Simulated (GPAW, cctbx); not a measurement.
# Spherical atoms fitted to a bonded crystal: Hf₂Pt

Hf₂Pt in the cubic space group Fm3̄m, a = 6.463 Å. X-ray intensities were simulated from a density by PBE in GPAW (a 450 eV cutoff and 6 × 6 × 6 k-points), with known thermal motion and noise (60,000 counts for the strongest reflection, and 0.5 % on top), and then refined in cctbx with spherical atoms, as is usual. The goodness of fit tells how far the misfit exceeds the noise, for three ranges of the data; d is the spacing of the reflecting planes.

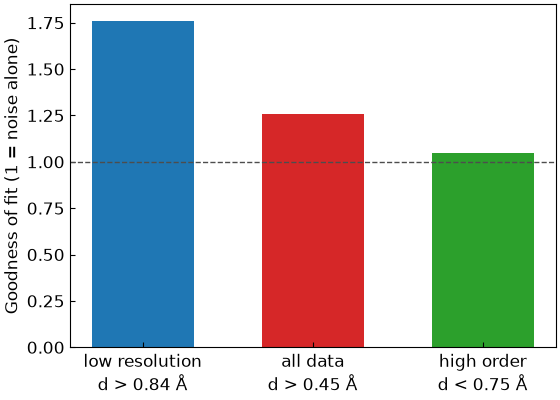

With the low-resolution data alone the goodness of fit is 1.8, with the high-order data 1.0. Electrons moved by bonding scatter mostly to low angles, and spherical atoms can't follow them there. In all three fits the displacement parameters stay within 5 % or three standard uncertainties of the true ones.

| data | unique reflections | goodness of fit | R1 (%) |
| --- | --- | --- | --- |
| low resolution | 25 | 1.76 | 0.17 |
| all data | 110 | 1.26 | 0.18 |
| high order | 79 | 1.05 | 0.20 |

Whether Hf₂Pt takes this structure at room conditions isn't tested here.

What the underlying runs cost (Hf2Pt), on shared hosts:

| program | run | level | atoms | k-mesh | cutoff | hardware | runs | wall time |
| --- | --- | --- | --- | --- | --- | --- | --- | --- |
| GPAW | SCF and density | PBE | 3 | 6×6×6 | 450 eV | 4 MPI ranks of Intel Xeon Platinum 8488C (Sapphire Rapids) | 1 | 11 s |
| cctbx | simulated reflections | – | – | – | – | 1 thread of Intel Xeon Platinum 8488C (Sapphire Rapids) | 1 | 0.23 s |
| cctbx | refinement | – | – | – | – | 1 thread of Intel Xeon Platinum 8488C (Sapphire Rapids) | 3 | 0.33 to 0.35 s each |

Each time is that of one step. Some steps read the files of earlier runs, which need not all be listed here.
